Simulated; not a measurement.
Zn$_{8}$O$_{9}$: nudged elastic band (part 1 of 3)

Zn$_{8}$O$_{9}$ (slab, 17 atoms in the cell), computed with DFT PBEsol, scalar-relativistic, plane waves, PAW, PAW set soft_1, spin-polarised.

The structure derives from an entry of the Crystallography Open Database. The run did not end well. One setting was made poor on purpose. The input holds or restrains some coordinates. It belongs to a series of runs on one base structure; here: band between the two ends.

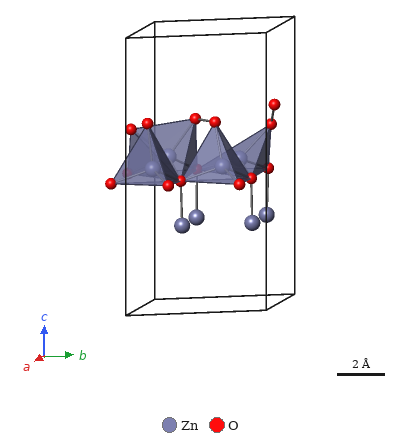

The starting structure (polyhedral view of the cell of the calculation, with the vacuum cut short, seen slightly off an axis; polyhedra are completed across the faces of the cell). An atom can appear more than once, as a periodic image.

The input
```yaml
crystal:
  lattice:
    - [6.39, 0.0, 0.0]
    - [-3.195, 5.533902, 0.0]
    - [0.0, 0.0, 17.49701]
  atoms:
    - { symbol: Zn, position: [0.1666667, 0.3333333, 0.0571526] }
    - { symbol: Zn, position: [0.34984545, 0.17100611, 0.21814022] }
    - { symbol: O, position: [0.17507551, 0.33847276, 0.17633175] }
    - { symbol: O, position: [0.46668807, 0.38647805, 0.31361644], spin: -0.3 }
    - { symbol: Zn, position: [0.1666667, 0.8333333, 0.0571526] }
    - { symbol: Zn, position: [0.33392961, 0.67497141, 0.20516133] }
    - { symbol: O, position: [0.15801357, 0.84272171, 0.17238175] }
    - { symbol: O, position: [0.4157904, 0.91614482, 0.29122462], spin: 0.07 }
    - { symbol: Zn, position: [0.6666667, 0.3333333, 0.0571526] }
    - { symbol: Zn, position: [0.83618134, 0.1583523, 0.20685759] }
    - { symbol: O, position: [0.67112135, 0.32341102, 0.16786751] }
    - { symbol: O, position: [0.81559336, 0.11683331, 0.31919432], spin: 0.19 }
    - { symbol: Zn, position: [0.6666667, 0.8333333, 0.0571526] }
    - { symbol: Zn, position: [0.8280744, 0.65466969, 0.20641891] }
    - { symbol: O, position: [0.66753656, 0.82564154, 0.16774591] }
    - { symbol: O, position: [0.68829343, 0.57220074, 0.31167353], spin: -0.3 }
    - { symbol: O, position: [0.59149504, 0.97614246, 0.34599836], spin: 0.24 }
magnetization:
  spin_polarized: true
basis:
  ecutwfc: 420.0
kpoints:
  mp_grid: { grid: [1, 1, 1] }
hamiltonian:
  xc: pbesol
  pseudopotentials: { kind: paw, paw: { folder: soft_1 } }
scf:
  occupations: { method: fermi_dirac, width: 0.05 }
  lower_state_search: "off"
  max_iter: 58
neb:
  images: 3
  f_tol: 0.05
  max_iterations: 24
  order_check: false
  constraints: [{ sites: [0, 4, 8, 12] }]
  final_atoms:
    - { symbol: Zn, position: [0.1666667, 0.3333333, 0.0571526] }
    - { symbol: Zn, position: [0.33392962, 0.17497144, 0.20516133] }
    - { symbol: O, position: [0.15801358, 0.34272174, 0.17238175] }
    - { symbol: O, position: [0.41579041, 0.41614485, 0.29122462] }
    - { symbol: Zn, position: [0.1666667, 0.8333333, 0.0571526] }
    - { symbol: Zn, position: [0.34984546, 0.67100614, 0.21814022] }
    - { symbol: O, position: [0.17507552, 0.83847279, 0.17633175] }
    - { symbol: O, position: [0.46668808, 0.88647808, 0.31361644] }
    - { symbol: Zn, position: [0.6666667, 0.3333333, 0.0571526] }
    - { symbol: Zn, position: [0.82807441, 0.15466972, 0.20641891] }
    - { symbol: O, position: [0.66753657, 0.32564157, 0.16774591] }
    - { symbol: O, position: [0.68829344, 0.07220077, 0.31167353] }
    - { symbol: Zn, position: [0.6666667, 0.8333333, 0.0571526] }
    - { symbol: Zn, position: [0.83618135, 0.65835233, 0.20685759] }
    - { symbol: O, position: [0.67112136, 0.82341105, 0.16786751] }
    - { symbol: O, position: [0.81559337, 0.61683334, 0.31919432] }
    - { symbol: O, position: [0.59149505, 1.47614249, 0.34599836] }
```

Launched with:
```bash
dft run input.yaml --threads 4 --pin off --max-ram 10240MiB --backend cpu --events-out ev --progress --plain --runs-dir out
```

Output
```
Warning: neb: disabling space-group detection — the band's intermediate images generally break the endpoint symmetry, so no spatial operation reduces the k-mesh or symmetrises the density, except that a semilocal band can use its path's symmetry ahead of convergence; time reversal is kept, so that k and −k are solved as one point where they differ and the mesh holds both, and exact exchange and, on two spinor components, a DFT+U term hold to it where the run has them: on two components no moment then forms, and a state that bears one, which a typed moment (crystal.atoms[].spin; refused beside efield: under a hybrid functional) reaches, can lie lower, under hf by electronvolts; crystal.symmetry.detect: false (a key that needs symmetry detection or time reversal refuses this as the deck is read) with time_reversal: false beside it drops time reversal too
Warning: [file] the record states the generating functional pbe (its physics header spells it `PBE`), which answers neither for hamiltonian.xc's functional nor for the pbesol family's — results may be inconsistent (PPs are generated against a specific XC)
Warning: [file] the record states the generating functional pbe (its physics header spells it `PBE`), which answers neither for hamiltonian.xc's functional nor for the pbesol family's — results may be inconsistent (PPs are generated against a specific XC)
Engine: dft, aarch64-unknown-linux-gnu
Pseudopotentials: kind: paw
Pseudopotential: Zn, paw, valence charge 12, recommended cutoff 420 eV (normal), [file]
Pseudopotential: O, paw, valence charge 6, recommended cutoff 420 eV (normal), [file]
Functional definition: PBEsol
  exchange = pbesol_x
  correlation = pbesol_c
parallel-image band execution: 3 concurrent image workers
NEB image 0
Crystal: 17 atoms, lattice volume = 618.723 Å³
Basis set: ecut = 420 eV, 12167 PW (Γ), exchange–correlation on 90×90×240 points (8 copies of the dense FFT grid, shifted against one another)
Bands: 93, of which v1, the nominal top of the filled ones, is band 75 counted from 1 (74 counted from 0)
Symmetry: 1 space group operations
k-points: 1
Non-local potential: Zn, projectors of the file, l = 0: 2, l = 1: 2, l = 2: 3, l = 3: 1
Non-local potential: O, projectors of the file, l = 0: 2, l = 1: 2, l = 2: 1
PAW form: soft (Blöchl's): semilocal exchange-correlation on the pseudo side does not see the compensation charge
PAW frozen core: Zn, regenerated for the run's functional, and the local potential with it (the file was generated under x = pbe(κ = 0.804, μ = 0.2195149727645171), c = pbe(β = 0.06672455060314922))
PAW frozen core: O, regenerated for the run's functional, and the local potential with it (the file was generated under x = pbe(κ = 0.804, μ = 0.2195149727645171), c = pbe(β = 0.06672455060314922))
PAW one-centre angular grid: Zn, 590 points (default); XC on 64 Gauss nodes
PAW one-centre angular grid: O, 110 points (default); XC on 64 Gauss nodes
Initial density: superposition of atomic densities (neutral atoms: chi_scale 0, normalization atom)
Starting moments: Σ|m| = 1.1 μB on 5 of 17 sites
Initial wavefunctions: pseudopotential atomic-orbital guess
Functional: x = pbesol(κ = 0.804, μ = 0.12345679012345678), c = pbesol(β = 0.046)
SCF iter   1: F=—  HF=-31287.682654 eV  |F-HF|=—  |Δ(HF+E_count)|=         —  Δρ=4.56e-2 (↑4.56e-2 ↓4.37e-2)  dr2=1.09e2  dr2_m=2.31e-1  M=-0.001 μB ∫|m|=0.136 μB  β_m=0.30  ethr=3.10e-3  ⟨swp⟩=7.0  Hψ=859  notcnv=0  defer=6
preconditioner: auto → Resta (q_TF=auto, 2.154 Å⁻¹)  ε∞=3.7  [insulator: Δε(μ)=0.353 eV  Ē_g=11.178 eV  σ=0.050 eV  W_gap=0.94  n_scr=106 (ndim 8)  ℏωp=18.3 eV  f_vac=0.583  D(μ)=2.67/eV (n_scr^D=4)  ε∞_Penn≈3.7  vacuum switching on, ρ_ref=9.1e-3 e/Å³]
spin=Collinear: Resta preconditioning applied to the charge; magnetization (m = ρ↑ − ρ↓) channel mixes plain (no charge-response kernel on spin).
SCF iter   2: F=—  HF=-31280.050644 eV  |F-HF|=—  |Δ(HF+E_count)|=    7.63e0  Δρ=3.88e-2 (↑3.55e-2 ↓3.88e-2)  dr2=1.68e2  dr2_m=1.10e-1  M=0.030 μB ∫|m|=0.164 μB  β_m=0.30  ethr=3.10e-3  ⟨swp⟩=4.0  Hψ=428  notcnv=0  defer=6
preconditioner: auto → LDOS  [metal: Δε(μ)=0.070 eV  Ē_g=11.029 eV  σ=0.050 eV  W_gap=0.33  n_scr=106 (ndim 8)  ℏωp=18.3 eV  f_vac=0.584  D(μ)=31.94/eV (n_scr^D=286)]
spin=Collinear: LDOS preconditioning applied to the charge; magnetization (m = ρ↑ − ρ↓) channel mixes plain (no charge-response kernel on spin).
SCF iter   3: F=—  HF=-31276.434872 eV  |F-HF|=—  |Δ(HF+E_count)|=    3.62e0  Δρ=2.47e-2 (↑2.47e-2 ↓2.32e-2)  dr2=3.41e1  dr2_m=6.18e-2  M=0.027 μB ∫|m|=0.117 μB  β_m=0.30  ethr=3.10e-3  ⟨swp⟩=3.0  Hψ=370  notcnv=0  defer=20
SCF iter   4: F=—  HF=-31274.830723 eV  |F-HF|=—  |Δ(HF+E_count)|=    1.60e0  Δρ=2.77e-2 (↑2.74e-2 ↓2.77e-2)  dr2=9.59e1  dr2_m=2.06e-2  M=0.111 μB ∫|m|=0.336 μB  β_m=0.30  ethr=3.10e-3  ⟨swp⟩=3.0  Hψ=404  notcnv=0  defer=6
SCF iter   5: F=—  HF=-31273.565417 eV  |F-HF|=—  |Δ(HF+E_count)|=    1.27e0  Δρ=1.41e-2 (↑1.41e-2 ↓1.25e-2)  dr2=1.76e1  dr2_m=1.94e-2  M=0.237 μB ∫|m|=0.299 μB  β_m=0.30  ethr=3.10e-3  ⟨swp⟩=3.0  Hψ=258  notcnv=0  defer=6
SCF iter   6: F=—  HF=-31272.780761 eV  |F-HF|=—  |Δ(HF+E_count)|=   7.85e-1  Δρ=6.30e-3 (↑6.18e-3 ↓6.30e-3)  dr2=2.17e0  dr2_m=1.55e-2  M=0.464 μB ∫|m|=0.850 μB  β_m=0.30  ethr=3.10e-3  ⟨swp⟩=2.0  Hψ=234  notcnv=0  defer=6
SCF iter   7: F=—  HF=-31272.896398 eV  |F-HF|=—  |Δ(HF+E_count)|=   1.16e-1  Δρ=1.44e-2 (↑1.44e-2 ↓1.04e-2)  dr2=1.50e1  dr2_m=4.47e-2  M=1.059 μB ∫|m|=1.637 μB  β_m=0.30  ethr=1.44e-3  ⟨swp⟩=2.0  Hψ=232  notcnv=0  defer=6
SCF iter   8: F=—  HF=-31272.820809 eV  |F-HF|=—  |Δ(HF+E_count)|=   7.56e-2  Δρ=5.17e-3 (↑3.82e-3 ↓5.17e-3)  dr2=1.57e-1  dr2_m=9.71e-2  M=1.743 μB ∫|m|=2.505 μB  β_m=0.30  ethr=1.44e-3  ⟨swp⟩=2.0  Hψ=194  notcnv=0  defer=6
SCF iter   9: F=—  HF=-31272.978394 eV  |F-HF|=—  |Δ(HF+E_count)|=   1.58e-1  Δρ=1.03e-2 (↑1.03e-2 ↓4.66e-3)  dr2=1.08e0  dr2_m=2.97e-1  M=2.367 μB ∫|m|=3.831 μB  β_m=0.30  ethr=1.04e-4  ⟨swp⟩=2.0  Hψ=240  notcnv=0  defer=6
SCF iter  10: F=—  HF=-31273.193031 eV  |F-HF|=—  |Δ(HF+E_count)|=   2.15e-1  Δρ=1.15e-2 (↑1.15e-2 ↓4.52e-3)  dr2=1.73e0  dr2_m=3.45e-1  M=2.587 μB ∫|m|=4.529 μB  β_m=0.30  ethr=1.04e-4  ⟨swp⟩=2.0  Hψ=266  notcnv=0  defer=6
SCF iter  11: F=—  HF=-31273.357354 eV  |F-HF|=—  |Δ(HF+E_count)|=   1.64e-1  Δρ=9.77e-3 (↑9.77e-3 ↓3.78e-3)  dr2=1.14e0  dr2_m=2.50e-1  M=2.636 μB ∫|m|=4.781 μB  β_m=0.30  ethr=1.04e-4  ⟨swp⟩=2.0  Hψ=224  notcnv=0  defer=6
SCF iter  12: F=—  HF=-31273.525635 eV  |F-HF|=—  |Δ(HF+E_count)|=   1.68e-1  Δρ=7.38e-3 (↑6.92e-3 ↓7.38e-3)  dr2=5.57e0  dr2_m=3.47e-2  M=2.025 μB ∫|m|=3.426 μB  β_m=0.30  ethr=1.04e-4  ⟨swp⟩=3.5  Hψ=316  notcnv=0  defer=6
SCF iter  13: F=—  HF=-31273.475310 eV  |F-HF|=—  |Δ(HF+E_count)|=   5.03e-2  Δρ=9.09e-3 (↑9.09e-3 ↓2.90e-3)  dr2=1.40e0  dr2_m=1.91e-1  M=2.650 μB ∫|m|=5.079 μB  β_m=0.30  ethr=1.04e-4  ⟨swp⟩=3.5  Hψ=327  notcnv=0  defer=6
SCF iter  14: F=—  HF=-31273.510842 eV  |F-HF|=—  |Δ(HF+E_count)|=   3.55e-2  Δρ=5.35e-3 (↑5.35e-3 ↓3.97e-3)  dr2=1.41e-1  dr2_m=1.03e-1  M=2.250 μB ∫|m|=4.884 μB  β_m=1.00  ethr=1.04e-4  ⟨swp⟩=2.5  Hψ=209  notcnv=0  defer=6
SCF iter  15: F=—  HF=-31273.594362 eV  |F-HF|=—  |Δ(HF+E_count)|=   8.35e-2  Δρ=4.83e-3 (↑4.83e-3 ↓2.45e-3)  dr2=5.13e-1  dr2_m=5.29e-2  M=2.183 μB ∫|m|=5.504 μB  β_m=1.00  ethr=9.40e-5  ⟨swp⟩=2.0  Hψ=375  notcnv=0  defer=6
SCF iter  16: F=—  HF=-31273.628735 eV  |F-HF|=—  |Δ(HF+E_count)|=   3.44e-2  Δρ=4.82e-3 (↑4.82e-3 ↓2.22e-3)  dr2=7.92e-1  dr2_m=4.04e-2  M=2.045 μB ∫|m|=5.863 μB  β_m=0.30  ethr=9.40e-5  ⟨swp⟩=2.0  Hψ=286  notcnv=0  defer=6
Mixer restart at iter 16: flushing history
spin-set hold released at iteration 16 (site moments' squared step at or under half its running peak, from the soft ceiling on): the magnetisation degrees of freedom join the quasi-Newton model from the next iteration; the mixer history was flushed
SCF iter  17: F=—  HF=-31273.638396 eV  |F-HF|=—  |Δ(HF+E_count)|=   9.66e-3  Δρ=4.24e-3 (↑4.24e-3 ↓1.85e-3)  dr2=5.37e-1  dr2_m=3.48e-2  M=2.010 μB ∫|m|=5.853 μB  β_m=0.53  ethr=9.40e-5  ⟨swp⟩=2.0  Hψ=202  notcnv=0  defer=6
SCF iter  18: F=—  HF=-31273.647701 eV  |F-HF|=—  |Δ(HF+E_count)|=   9.31e-3  Δρ=2.81e-3 (↑2.81e-3 ↓1.38e-3)  dr2=1.66e-1  dr2_m=8.33e-3  M=2.000 μB ∫|m|=5.696 μB  β_m=0.82  ethr=9.40e-5  ⟨swp⟩=2.0  Hψ=319  notcnv=0  defer=7
SCF iter  19: F=—  HF=-31273.643947 eV  |F-HF|=—  |Δ(HF+E_count)|=   3.75e-3  Δρ=1.38e-3 (↑1.38e-3 ↓1.19e-3)  dr2=1.96e-2  dr2_m=3.48e-3  M=2.000 μB ∫|m|=5.489 μB  β_m=0.73  ethr=9.40e-5  ⟨swp⟩=2.0  Hψ=300  notcnv=0  defer=7
SCF iter  20: F=—  HF=-31273.650507 eV  |F-HF|=—  |Δ(HF+E_count)|=   6.56e-3  Δρ=1.10e-3 (↑1.10e-3 ↓7.67e-4)  dr2=1.23e-2  dr2_m=1.31e-3  M=2.000 μB ∫|m|=5.495 μB  β_m=0.58  ethr=1.31e-5  ⟨swp⟩=2.0  Hψ=353  notcnv=0  defer=7
SCF iter  21: F=—  HF=-31273.648181 eV  |F-HF|=—  |Δ(HF+E_count)|=   2.33e-3  Δρ=3.07e-4 (↑3.07e-4 ↓2.76e-4)  dr2=2.80e-3  dr2_m=2.47e-4  M=2.000 μB ∫|m|=5.522 μB  β_m=0.67  ethr=8.23e-6  ⟨swp⟩=2.0  Hψ=345  notcnv=0  defer=7
SCF iter  22: F=—  HF=-31273.649241 eV  |F-HF|=—  |Δ(HF+E_count)|=   1.06e-3  Δρ=2.72e-4 (↑2.72e-4 ↓1.53e-4)  dr2=2.13e-3  dr2_m=1.11e-4  M=2.000 μB ∫|m|=5.495 μB  β_m=0.83  ethr=1.86e-6  ⟨swp⟩=2.5  Hψ=323  notcnv=0  defer=7
SCF iter  23: F=—  HF=-31273.649377 eV  |F-HF|=—  |Δ(HF+E_count)|=   1.36e-4  Δρ=1.96e-4 (↑1.88e-4 ↓1.96e-4)  dr2=8.78e-4  dr2_m=4.25e-5  M=2.000 μB ∫|m|=5.499 μB  β_m=0.69  ethr=1.42e-6  ⟨swp⟩=2.0  Hψ=323  notcnv=0  defer=7
SCF iter  24: F=—  HF=-31273.649328 eV  |F-HF|=—  |Δ(HF+E_count)|=   4.97e-5  Δρ=1.49e-4 (↑1.49e-4 ↓1.15e-4)  dr2=2.56e-4  dr2_m=6.31e-5  M=2.000 μB ∫|m|=5.506 μB  β_m=0.70  ethr=5.86e-7  ⟨swp⟩=2.0  Hψ=331  notcnv=0  defer=7
SCF iter  25: F=—  HF=-31273.649465 eV  |F-HF|=—  |Δ(HF+E_count)|=   1.37e-4  Δρ=1.22e-4 (↑1.22e-4 ↓5.91e-5)  dr2=2.49e-4  dr2_m=3.03e-5  M=2.000 μB ∫|m|=5.507 μB  β_m=0.85  ethr=1.71e-7  ⟨swp⟩=2.0  Hψ=324  notcnv=0  defer=7
[...]
  greatest PAW one-centre occupation: 0.993 electrons in one spin orbital (limit 2), on the Zn atom at site 1 (counted from 0), in its partial waves of l = 2
NSCF: frozen V_eff on 1 k-points
NEB image 4
preconditioner: auto → Resta (q_TF=auto, 2.154 Å⁻¹)  ε∞=3.7  [insulator: Δε(μ)=0.350 eV  Ē_g=11.178 eV  σ=0.050 eV  W_gap=0.94  n_scr=106 (ndim 8)  ℏωp=18.3 eV  f_vac=0.583  D(μ)=2.67/eV (n_scr^D=4)  ε∞_Penn≈3.7  vacuum switching on, ρ_ref=9.1e-3 e/Å³]
spin=Collinear: Resta preconditioning applied to the charge; magnetization (m = ρ↑ − ρ↓) channel mixes plain (no charge-response kernel on spin).
preconditioner: auto → LDOS  [metal: Δε(μ)=0.068 eV  Ē_g=11.031 eV  σ=0.050 eV  W_gap=0.32  n_scr=106 (ndim 8)  ℏωp=18.3 eV  f_vac=0.585  D(μ)=31.94/eV (n_scr^D=286)]
spin=Collinear: LDOS preconditioning applied to the charge; magnetization (m = ρ↑ − ρ↓) channel mixes plain (no charge-response kernel on spin).
Mixer restart at iter 15: flushing history
spin-set hold released at iteration 15 (site moments contracting): the magnetisation degrees of freedom join the quasi-Newton model from the next iteration; the mixer history was flushed
the starting moments were not kept: 2 of 5 ended reversed and 3 kept their direction, counting a site from 0.1 of the cell's largest site moment. The largest reversed, site 15 (counted from 0, in the order of the report's site_moments_mub), started with -0.3 μB and closes at +1.6e-1 μB in its sphere.
  greatest PAW one-centre occupation: 0.993 electrons in one spin orbital (limit 2), on the Zn atom at site 5 (counted from 0), in its partial waves of l = 2
NSCF: frozen V_eff on 1 k-points
WARN: NEB end point (image 0): max|allowed force component| = 7.680e-1 eV/Å (the criterion of neb.relax_end_points is 1.000e-2). That is over neb.f_tol: it is no minimum, so the barrier can be far off. Relax it first
WARN: NEB end point (image 4): max|allowed force component| = 7.680e-1 eV/Å (the criterion of neb.relax_end_points is 1.000e-2). That is over neb.f_tol: it is no minimum, so the barrier can be far off. Relax it first
NEB image 3
Initial density: handed on by an earlier stage of this run
Starting moments: Σ|m| = 1.1 μB on 5 of 17 sites; this step starts from the density that it was given
Initial wavefunctions: those handed on with the density
preconditioner: auto → LDOS  [metal: Δε(μ)=0.027 eV  Ē_g=10.487 eV  σ=0.050 eV  W_gap=0.13  n_scr=106 (ndim 8)  ℏωp=18.3 eV  f_vac=0.588  D(μ)=15.74/eV (n_scr^D=106)]
spin=Collinear: LDOS preconditioning applied to the charge; magnetization (m = ρ↑ − ρ↓) channel mixes plain (no charge-response kernel on spin).
the starting moments were not kept: 2 of 5 ended reversed and 3 kept their direction, counting a site from 0.1 of the cell's largest site moment. The largest reversed, site 15 (counted from 0, in the order of the report's site_moments_mub), started with -0.3 μB and closes at +2.5e-1 μB in its sphere.
  greatest PAW one-centre occupation: 0.989 electrons in one spin orbital (limit 2), on the Zn atom at site 1 (counted from 0), in its partial waves of l = 2
NEB image 1
preconditioner: auto → LDOS  [metal: Δε(μ)=0.038 eV  Ē_g=10.833 eV  σ=0.050 eV  W_gap=0.19  n_scr=106 (ndim 8)  ℏωp=18.3 eV  f_vac=0.588  D(μ)=16.56/eV (n_scr^D=108)]
spin=Collinear: LDOS preconditioning applied to the charge; magnetization (m = ρ↑ − ρ↓) channel mixes plain (no charge-response kernel on spin).
the starting moments were not kept: 3 of 5 ended reversed and 2 kept their direction, counting a site from 0.1 of the cell's largest site moment. The largest reversed, site 16 (counted from 0, in the order of the report's site_moments_mub), started with +0.24 μB and closes at -2.0e-1 μB in its sphere.
  greatest PAW one-centre occupation: 0.992 electrons in one spin orbital (limit 2), on the Zn atom at site 1 (counted from 0), in its partial waves of l = 2
NEB image 2
preconditioner: auto → LDOS  [metal: Δε(μ)=0.067 eV  Ē_g=10.133 eV  σ=0.050 eV  W_gap=0.32  n_scr=106 (ndim 8)  ℏωp=18.3 eV  f_vac=0.587  D(μ)=18.05/eV (n_scr^D=126)]
spin=Collinear: LDOS preconditioning applied to the charge; magnetization (m = ρ↑ − ρ↓) channel mixes plain (no charge-response kernel on spin).
the starting moments were not kept: 2 of 5 ended reversed and 2 kept their direction, counting a site from 0.1 of the cell's largest site moment. The largest reversed, site 16 (counted from 0, in the order of the report's site_moments_mub), started with +0.24 μB and closes at -7.3e-1 μB in its sphere.
  greatest PAW one-centre occupation: 0.990 electrons in one spin orbital (limit 2), on the Zn atom at site 1 (counted from 0), in its partial waves of l = 2
NEB iter   1: max|band force component| = 3.929e0 eV/Å  barrier→ = 5.4209 eV  barrier← = 5.4209 eV  Δτ_max = 0.2000 Å  (167 SCF iters)
  M     (μB):  +2.0000  +2.0001  +2.0025  -2.0000  -2.0000
  M_abs (μB):   5.5797   5.1591   5.1121   5.2732   5.5796
NEB image 1
preconditioner: auto → LDOS  [metal: Δε(μ)=0.099 eV  Ē_g=10.974 eV  σ=0.050 eV  W_gap=0.45  n_scr=106 (ndim 8)  ℏωp=18.3 eV  f_vac=0.592  D(μ)=13.81/eV (n_scr^D=82)]
spin=Collinear: LDOS preconditioning applied to the charge; magnetization (m = ρ↑ − ρ↓) channel mixes plain (no charge-response kernel on spin).
the starting moments were not kept: 3 of 5 ended reversed and 2 kept their direction, counting a site from 0.1 of the cell's largest site moment. The largest reversed, site 16 (counted from 0, in the order of the report's site_moments_mub), started with +0.24 μB and closes at -2.1e-1 μB in its sphere.
```

Run time: the PBEsol path search behind this (17 atoms in its input) lasted 6.8 min of wall time on 4 threads of Arm Neoverse V2, with a peak memory of 1.9 GiB. The host was shared, so the time is rough. The program was a development build.
